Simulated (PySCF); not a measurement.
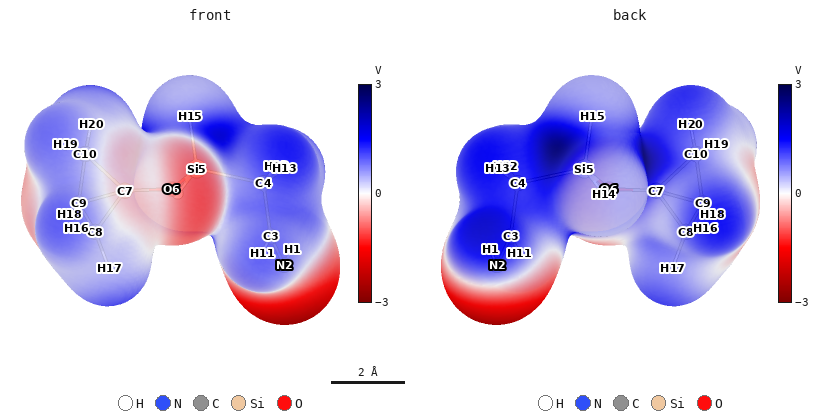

Figure. C$_{6}$H$_{11}$NOSi (SMILES [H]/N=C\C[SiH2]O[C@]12C[C@H]1C2). The molecular electrostatic potential painted on the density surface at 0.004 e/bohr³, seen from the front and from behind; red is negative and blue positive.

Geometry: GFN2-xTB.

Computed with PBE0/pcSseg-1, SCF density, gas phase, non-relativistic (PySCF).

```xyz
20

H     4.0669   -0.9244   -0.1305
N     3.6895   -0.5634    0.7466
C     2.8597    0.3690    0.6096
C     2.3539    0.9711   -0.6509
Si    0.6727    0.2089   -1.1149
O    -0.2668    0.6694    0.1267
C    -1.5617    0.3874    0.3853
C    -2.2045   -0.1456    1.6210
C    -2.4152   -0.8318    0.2998
C    -2.7753    0.3985   -0.4838
H     2.4351    0.7690    1.5262
H     2.2434    2.0477   -0.5328
H     3.0478    0.7792   -1.4692
H     0.7511   -1.2503   -1.2183
H     0.1903    0.7597   -2.3852
H    -3.0253    0.4050    2.0687
H    -1.5616   -0.6360    2.3407
H    -2.2563   -1.8419   -0.0047
H    -3.6379    0.9842   -0.1833
H    -2.6111    0.3750   -1.5541
```

> Where is the surface potential most negative and most positive?

The most negative region (about −2.5 V) lies over N2, the most positive (about +2.5 V) over Si5. N2 is a likely acceptor of a hydrogen bond.

> What dipole moment does the calculation give?

Its dipole moment is 2.66 D.

Time and hardware: the PBE0/pcSseg-1 NMR shielding run behind this (20 atoms in its input) needed 46 s (wall time) on one thread of Arm Neoverse V2, with a peak memory of 1 GiB. The host was shared with other jobs.
